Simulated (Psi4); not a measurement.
# C₄: interaction calculation (part 3 of 4)

Continued. System: C₄. Method: SCS-MP2/aug-cc-pVTZ, RHF (Psi4 1.11). The geometry comes from this level: GFN2-xTB.

Geometry of the input (Å):
```
C  1.2875  1.2802  -0.2539
C  0.5934  0.3390  0.0638
C  -1.2868  -1.2803  0.2547
C  -0.5942  -0.3389  -0.0646
```

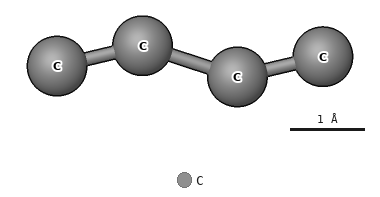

Figure 1. The structure (ball-and-stick view, seen on its broad side).

The program's output, continued:
```
  //>>>>>>>>>>>>>>>>>>>>>>>>>>>>>>>>>>>//
  //      Guess SCF, STO-3G Basis      //
  //<<<<<<<<<<<<<<<<<<<<<<<<<<<<<<<<<<<//

  ==> Geometry <==

    Molecular point group: c1
    Full point group: C1

    Geometry (in Bohr), charge = 0, multiplicity = 1:

       Center              X                  Y                   Z               Mass
    ------------   -----------------  -----------------  -----------------  -----------------
         C            2.432984592004     2.419227385811    -0.479877052299    12.000000000000
         C            1.121420174630     0.640692745575     0.120602321327    12.000000000000
         C           -2.431605091933    -2.419473050207     0.481369935938    12.000000000000
         C           -1.122799674702    -0.640428183918    -0.122114102227    12.000000000000

  Running in c1 symmetry.

  Rotational constants: A =     14.13889  B =      0.18570  C =      0.18330 [cm^-1]
  Rotational constants: A = 423873.29626  B =   5567.26699  C =   5495.09303 [MHz]
  Nuclear repulsion =   65.817021799574590

  Charge       = 0
  Multiplicity = 1
  Electrons    = 24
  Nalpha       = 12
  Nbeta        = 12

  ==> Primary Basis <==

  Basis Set: STO-3G
    Blend: STO-3G
    Number of shells: 12
    Number of basis functions: 20
    Number of Cartesian functions: 20
    Spherical Harmonics?: true
    Max angular momentum: 1

  ==> Integral Setup <==

  Using in-core PK algorithm.
   Calculation information:
      Number of atoms:                   4
      Number of AO shells:              12
      Number of primitives:             36
      Number of atomic orbitals:        20
      Number of basis functions:        20

      Integral cutoff                 1.00e-12
      Number of threads:                 1

  Performing in-core PK
  Using 44310 doubles for integral storage.
  We computed 2850 shell quartets total.
  Whereas there are 3081 unique shell quartets.

  ==> DiskJK: Disk-Based J/K Matrices <==

    J tasked:                  Yes
    K tasked:                  Yes
    wK tasked:                  No
    Memory [MiB]:             1144
    Schwarz Cutoff:          1E-12

  Minimum eigenvalue in the overlap matrix is 1.3891212614E-01.
  Reciprocal condition number of the overlap matrix is 6.6064981268E-02.
    Using symmetric orthogonalization.

  ==> Pre-Iterations <==

  SCF Guess: Superposition of Atomic Densities via on-the-fly atomic UHF (no occupation information).

   -------------------------
    Irrep   Nso     Nmo
   -------------------------
     A         20      20
   -------------------------
    Total      20      20
   -------------------------

  ==> Iterations <==

                        Total Energy        Delta E     RMS |[F,P]|

   @RHF iter SAD:  -146.96758618379471   -1.46968e+02   0.00000e+00
   @RHF iter   1:  -149.05128512601419   -2.08370e+00   8.64756e-03 ADIIS/DIIS
   @RHF iter   2:  -149.09619688751596   -4.49118e-02   5.41755e-03 ADIIS/DIIS
   @RHF iter   3:  -149.11599235117063   -1.97955e-02   3.50320e-03 ADIIS/DIIS
   @RHF iter   4:  -149.13273875725153   -1.67464e-02   1.76694e-03 ADIIS/DIIS
   @RHF iter   5:  -149.14111375950972   -8.37500e-03   8.84502e-04 ADIIS/DIIS
   @RHF iter   6:  -149.14344793585011   -2.33418e-03   3.04694e-04 ADIIS/DIIS
   @RHF iter   7:  -149.14356747421272   -1.19538e-04   1.39490e-04 ADIIS/DIIS
   @RHF iter   8:  -149.14357699874463   -9.52453e-06   2.03547e-05 DIIS
   @RHF iter   9:  -149.14357728175978   -2.83015e-07   1.12509e-05 DIIS
   @RHF iter  10:  -149.14357734834914   -6.65894e-08   2.56321e-06 DIIS
   @RHF iter  11:  -149.14357735362077   -5.27163e-09   6.91056e-07 DIIS
   @RHF iter  12:  -149.14357735385124   -2.30472e-10   3.65065e-07 DIIS
   @RHF iter  13:  -149.14357735390547   -5.42286e-11   2.98191e-08 DIIS
   @RHF iter  14:  -149.14357735390624   -7.67386e-13   8.54625e-09 DIIS
  Energy and wave function converged.

  ==> Post-Iterations <==

    Final Occupation by Irrep:
              A
    DOCC [    12 ]
    NA   [    12 ]
    NB   [    12 ]

  @RHF Final Energy:  -149.14357735390624

   => Energetics <=

    Nuclear Repulsion Energy =             65.8170217995745901
    One-Electron Energy =                -331.5254468550450611
    Two-Electron Energy =                 116.5648477015642186
    Total Energy =                       -149.1435773539062382

Computation Completed

  //>>>>>>>>>>>>>>>>>>>>>>>>>>>>>>>>>>>//
  //                SCF                //
  //<<<<<<<<<<<<<<<<<<<<<<<<<<<<<<<<<<<//

  ==> Primary Basis <==

  Basis Set: AUG-CC-PVTZ
    Blend: AUG-CC-PVTZ
    Number of shells: 56
    Number of basis functions: 184
    Number of Cartesian functions: 220
    Spherical Harmonics?: true
    Max angular momentum: 3

  Computing basis projection from STO-3G to AUG-CC-PVTZ

  ==> Integral Setup <==

  Using integral reordering PK algorithm.
  Sizing the integral batches needed.
  Building batch lookup table.
   Calculation information:
      Number of atoms:                   4
      Number of AO shells:              56
      Number of primitives:            120
      Number of atomic orbitals:       220
      Number of basis functions:       184

      Integral cutoff                 1.00e-12
      Number of threads:                 1

	Batch   1 pq = [       0,   17020] index = [             0,144848710] size =    144848710
  Task number: 5
  Buffer size: 33750000
  Buffer per thread: 2
  We computed 1493265 shell quartets total.
  Whereas there are 1274406 unique shell quartets.
    17.17 percent of shell quartets recomputed by reordering.

  ==> DiskJK: Disk-Based J/K Matrices <==

    J tasked:                  Yes
    K tasked:                  Yes
    wK tasked:                  No
    Memory [MiB]:             1144
    Schwarz Cutoff:          1E-12

  Minimum eigenvalue in the overlap matrix is 2.4420752739E-05.
  Reciprocal condition number of the overlap matrix is 2.9385641852E-06.
    Using symmetric orthogonalization.

  ==> Pre-Iterations <==

  SCF Guess: Orbitals guess was supplied from a previous computation.

   -------------------------
    Irrep   Nso     Nmo
   -------------------------
     A        184     184
   -------------------------
    Total     184     184
   -------------------------

  ==> Iterations <==

                        Total Energy        Delta E     RMS |[F,P]|

   @RHF iter   0:  -150.81196572843959   -1.50812e+02   5.04375e-03
   @RHF iter   1:  -151.12763718916540   -3.15671e-01   7.52627e-04 ADIIS/DIIS
   @RHF iter   2:  -151.14081140531098   -1.31742e-02   2.03464e-04 ADIIS/DIIS
   @RHF iter   3:  -151.14237544591850   -1.56404e-03   8.71810e-05 DIIS
   @RHF iter   4:  -151.14267278554885   -2.97340e-04   4.22081e-05 DIIS
   @RHF iter   5:  -151.14288057786516   -2.07792e-04   2.39851e-05 DIIS
   @RHF iter   6:  -151.14299282302272   -1.12245e-04   1.02340e-05 DIIS
   @RHF iter   7:  -151.14301363486487   -2.08118e-05   3.41327e-06 DIIS
   @RHF iter   8:  -151.14301514964612   -1.51478e-06   8.31737e-07 DIIS
   @RHF iter   9:  -151.14301521937568   -6.97296e-08   1.74582e-07 DIIS
   @RHF iter  10:  -151.14301522194597   -2.57029e-09   6.39062e-08 DIIS
   @RHF iter  11:  -151.14301522208225   -1.36282e-10   2.35957e-08 DIIS
   @RHF iter  12:  -151.14301522210866   -2.64038e-11   7.07592e-09 DIIS
  Energy and wave function converged.

  ==> Post-Iterations <==

    Orbital Energies [Eh]
    ---------------------

    Doubly Occupied:

       1A    -11.330525     2A    -11.329996     3A    -11.326979
       4A    -11.326126     5A     -1.173293     6A     -1.090405
       7A     -0.865106     8A     -0.561717     9A     -0.524138
      10A     -0.498560    11A     -0.484206    12A     -0.426486

    Virtual:

      13A     -0.111960    14A      0.050731    15A      0.055500
      16A      0.059187    17A      0.072058    18A      0.075549
      19A      0.094586    20A      0.095317    21A      0.097432
      22A      0.102624    23A      0.112286    24A      0.118851
      25A      0.132853    26A      0.144383    27A      0.147393
      28A      0.171598    29A      0.199623    30A      0.216495
      31A      0.218426    32A      0.233519    33A      0.256786
      34A      0.309996    35A      0.312599    36A      0.314015
      37A      0.321679    38A      0.343385    39A      0.348831
      40A      0.371279    41A      0.373506    42A      0.387130
      43A      0.387499    44A      0.408344    45A      0.419900
      46A      0.423995    47A      0.432381    48A      0.435921
      49A      0.441173    50A      0.446667    51A      0.471697
      52A      0.494528    53A      0.502404    54A      0.559529
      55A      0.567418    56A      0.585974    57A      0.615054
      58A      0.674517    59A      0.728412    60A      0.796300
      61A      0.806701    62A      0.808947    63A      0.814148
      64A      0.826016    65A      0.826443    66A      0.840171
      67A      0.856582    68A      0.908366    69A      0.926789
      70A      0.932545    71A      0.933781    72A      0.976449
      73A      1.034536    74A      1.041870    75A      1.043735
      76A      1.052309    77A      1.055855    78A      1.076857
      79A      1.076863    80A      1.129997    81A      1.132427
      82A      1.167966    83A      1.169425    84A      1.190298
      85A      1.194134    86A      1.196196    87A      1.215515
      88A      1.227834    89A      1.229867    90A      1.307153
      91A      1.323645    92A      1.372619    93A      1.407210
      94A      1.407385    95A      1.437356    96A      1.440339
      97A      1.461801    98A      1.479876    99A      1.633161
     100A      1.639144   101A      1.642942   102A      1.651385
     103A      1.680322   104A      1.694236   105A      1.723622
     106A      1.725067   107A      1.733913   108A      1.770420
     109A      1.803444   110A      1.867065   111A      1.881700
     112A      1.890641   113A      2.022560   114A      2.025153
     115A      2.103260   116A      2.236036   117A      2.348547
     118A      2.363272   119A      2.477132   120A      2.546710
     121A      2.810964   122A      2.839806   123A      2.882742
     124A      2.897094   125A      3.068935   126A      3.091582
     127A      3.104568   128A      3.104900   129A      3.133559
     130A      3.177624   131A      3.217229   132A      3.241788
     133A      3.270024   134A      3.281398   135A      3.284270
     136A      3.314146   137A      3.333691   138A      3.357992
     139A      3.365773   140A      3.380913   141A      3.432117
     142A      3.469679   143A      3.518517   144A      3.537620
     145A      3.564234   146A      3.566080   147A      3.580577
     148A      3.582549   149A      3.613141   150A      3.619874
     151A      3.665750   152A      3.666357   153A      3.668038
     154A      3.702720   155A      3.726843   156A      3.752924
     157A      3.781436   158A      3.840629   159A      3.867855
     160A      3.876104   161A      3.975750   162A      3.979879
     163A      4.115649   164A      4.176362   165A      4.178642
     166A      4.179714   167A      4.187725   168A      4.381343
     169A      4.395201   170A      4.650065   171A      4.842455
     172A      4.888784   173A      5.068011   174A      5.238934
     175A      5.466453   176A      5.521702   177A      5.572249
     178A      5.647558   179A      5.696592   180A      6.178253
     181A     12.048773   182A     12.732771   183A     17.270168
     184A     17.725508

    Final Occupation by Irrep:
              A
    DOCC [    12 ]
    NA   [    12 ]
    NB   [    12 ]

  @RHF Final Energy:  -151.14301522210866

   => Energetics <=

    Nuclear Repulsion Energy =             65.8170217995745901
    One-Electron Energy =                -332.0450029527567040
    Two-Electron Energy =                 115.0849659310734410
    Total Energy =                       -151.1430152221086587

Computation Completed

Properties will be evaluated at   0.000000,   0.000000,   0.000000 [a0]

Properties computed using the SCF density matrix

 Multipole Moments:

 ------------------------------------------------------------------------------------
     Multipole            Electronic (a.u.)      Nuclear  (a.u.)        Total (a.u.)
 ------------------------------------------------------------------------------------

 L = 1.  Multiply by 2.5417464519 to convert [e a0] to [Debye]
 Dipole X            :         -0.0001362           -0.0000000           -0.0001362
 Dipole Y            :          0.0006579            0.0001134            0.0007713
 Dipole Z            :         -0.0007015           -0.0001134           -0.0008149
 Magnitude           :                                                    0.0011302

 ------------------------------------------------------------------------------------

	total time  =         48 seconds =       0.80 minutes
 MINTS: Wrapper to libmints.

   Calculation information:
      Number of threads:                 1
      Number of atoms:                   4
      Number of AO shells:              56
      Number of SO shells:              56
      Number of primitives:            120
      Number of atomic orbitals:       220
      Number of basis functions:       184

      Number of irreps:                  1
      Integral cutoff                 1.00e-12
      Number of functions per irrep: [ 184 ]

 OEINTS: Overlap, kinetic, potential, dipole, and quadrupole integrals
         stored in file 35.

      Computing two-electron integrals...done
      Computed 141635273 non-zero two-electron integrals.
        Stored in file 33.

  Module OCC Options:
  ----------------------------------------------------------------------------
  ACTIVE                        => (empty)
  BASIS_RELATIVISTIC            => (empty)
  BENCH                         => (empty)
  CACHELEVEL                    => (empty)
  CCL_ENERGY                    => (empty)
  CC_MAXITER                    => (empty)
  CC_TYPE                       => (empty)
  CEPA_OS_SCALE                 => (empty)
  CEPA_SOS_SCALE                => (empty)
  CEPA_SS_SCALE                 => (empty)
  CEPA_TYPE                     => (empty)
  CI_TYPE                       => (empty)
  CUBEPROP_BASIS_FUNCTIONS      => (empty)
  CUBEPROP_FILEPATH             => (empty)
  CUBEPROP_ISOCONTOUR_THRESHOLD => (empty)
  CUBEPROP_ORBITALS             => (empty)
  CUBEPROP_TASKS                => (empty)
  CUBIC_BASIS_TOLERANCE         => (empty)
  CUBIC_BLOCK_MAX_POINTS        => (empty)
  CUBIC_GRID_OVERAGE            => (empty)
  CUBIC_GRID_SPACING            => (empty)
  CUTOFF                        => (empty)
  DDX                           => (empty)
  DEBUG                         => (empty)
  DERTYPE                       => (empty)
  DF_BASIS_CC                   => (empty)
  DIE_IF_NOT_CONVERGED          => (empty)
  DIIS_MAX_VECS                 => (empty)
  DIIS_MIN_VECS                 => (empty)
  DKH_ORDER                     => (empty)
  DOCC                          => (empty)
  DO_DIIS                       => (empty)
  DO_LEVEL_SHIFT                => (empty)
  DO_SCS                        => (empty)
  DO_SOS                        => (empty)
  E3_SCALE                      => (empty)
  EA_POLES                      => (empty)
  EKT_EA                        => (empty)
  EKT_IP                        => (empty)
  EP_EA_POLES                   => (empty)
  EP_IP_POLES                   => (empty)
  EP_MAXITER                    => (empty)
  EXTERNAL_POTENTIAL_SYMMETRY   => (empty)
  E_CONVERGENCE                 => 1e-06           !
  FREEZE_CORE                   => TRUE            !
  FREEZE_CORE_POLICY            => (empty)
  FROZEN_DOCC                   => (empty)
  FROZEN_UOCC                   => (empty)
  INTEGRAL_PACKAGE              => (empty)
  IP_POLES                      => (empty)
  LEVEL_SHIFT                   => (empty)
  LITERAL_CFOUR                 => (empty)
  LS_THC_BASIS_TOLERANCE        => (empty)
  LS_THC_DF                     => (empty)
  LS_THC_PRUNING_SCHEME         => (empty)
  LS_THC_RADIAL_POINTS          => (empty)
  LS_THC_SPHERICAL_POINTS       => (empty)
  LS_THC_S_EPSILON              => (empty)
  LS_THC_WEIGHTS_TOLERANCE      => (empty)
  MAT_NUM_COLUMN_PRINT          => (empty)
  MAX_MOGRAD_CONVERGENCE        => (empty)
  MAX_RADIAL_MOMENT             => (empty)
  MBIS_D_CONVERGENCE            => (empty)
  MBIS_MAXITER                  => (empty)
  MBIS_PRUNING_SCHEME           => (empty)
  MBIS_RADIAL_POINTS            => (empty)
  MBIS_SPHERICAL_POINTS         => (empty)
  MOGRAD_DAMPING                => (empty)
  MOLDEN_WITH_VIRTUAL           => (empty)
  MO_MAXITER                    => (empty)
  MO_READ                       => (empty)
  MO_STEP_MAX                   => (empty)
  MO_WRITE                      => (empty)
  MP2_OS_SCALE                  => (empty)
  MP2_SOS_SCALE                 => (empty)
  MP2_SOS_SCALE2                => (empty)
  MP2_SS_SCALE                  => (empty)
  MP2_TYPE                      => (empty)
  MP_TYPE                       => (empty)
  NAT_ORBS                      => (empty)
  NUM_FROZEN_DOCC               => (empty)
  NUM_FROZEN_UOCC               => (empty)
  NUM_GPUS                      => (empty)
  OCC_ORBS_PRINT                => (empty)
  OEPROP                        => (empty)
  OPT_METHOD                    => (empty)
  ORBITAL_OPTIMIZER_PACKAGE     => (empty)
  ORB_OPT                       => FALSE           !
  ORB_RESP_SOLVER               => (empty)
  ORTH_TYPE                     => (empty)
  OS_SCALE                      => (empty)
  PARENT_SYMMETRY               => (empty)
  PCG_BETA_TYPE                 => (empty)
  PCG_CONVERGENCE               => (empty)
  PCG_MAXITER                   => (empty)
  PCM                           => (empty)
  PE                            => (empty)
  PRINT                         => (empty)
  PRINT_NOONS                   => (empty)
  PROPERTIES                    => (empty)
  PROPERTIES_ORIGIN             => (empty)
  PUREAM                        => (empty)
  QC_MODULE                     => (empty)
  RAS1                          => (empty)
  RAS2                          => (empty)
  RAS3                          => (empty)
  RAS4                          => (empty)
  RELATIVISTIC                  => (empty)
  RELAXED                       => (empty)
  REMP_A                        => (empty)
  RESTRICTED_DOCC               => (empty)
  RESTRICTED_UOCC               => (empty)
  RMS_MOGRAD_CONVERGENCE        => (empty)
  R_CONVERGENCE                 => (empty)
  SCF_TYPE                      => (empty)
  SCREENING                     => (empty)
  SCS_TYPE                      => (empty)
  SOCC                          => (empty)
  SOS_TYPE                      => (empty)
  SPIN_SCALE_TYPE               => SCS             !
  SS_SCALE                      => (empty)
```

Timing: the Psi4 run behind this (4 atoms in its input) took 91 s on one thread of Intel Xeon at 2.6 GHz (Ice Lake). Command: `psi4 -n 1 job.dat job.out`. The host was shared with other jobs, which can slow a run.
